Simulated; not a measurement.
```xyz
8
charge -1, multiplicity 1
O    -0.6896    2.1987   -0.4806
C    -0.2739    1.2700    0.1135
C     0.1665    0.2073    0.6951
Al    0.2008   -1.5726   -0.2894
H     1.7554   -2.0830   -0.3566
H     0.5233    0.2707    1.7161
H    -0.4194   -1.3265   -1.7781
H    -0.6936   -2.6386    0.5740
```

Work out the structure from the coordinates.

Formula C₂H₄AlO⁻. Coordination: 1 C linear; 1 C trigonal planar; 1 Al tetrahedral.

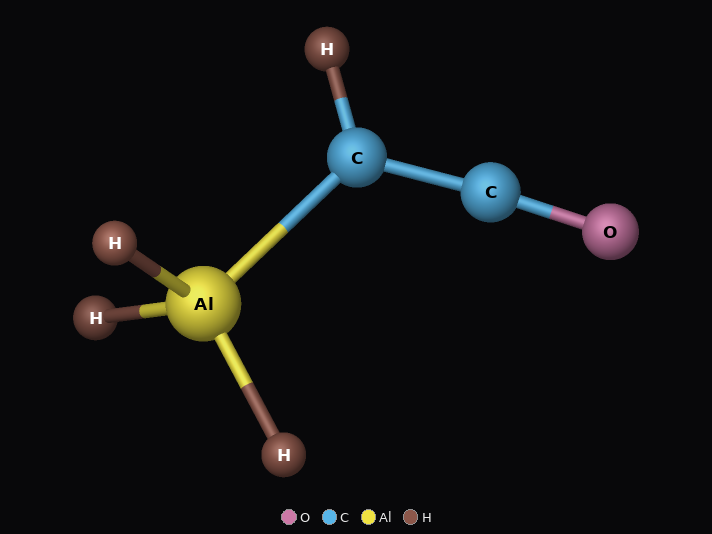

Simulated data, not a measurement (program: the program).

The CCSD(T)/def2-TZVPPD run behind this (8 atoms in its input) took 96 s (wall time) on 2 threads of Arm Neoverse V2. The host was shared, and the program was a development build.
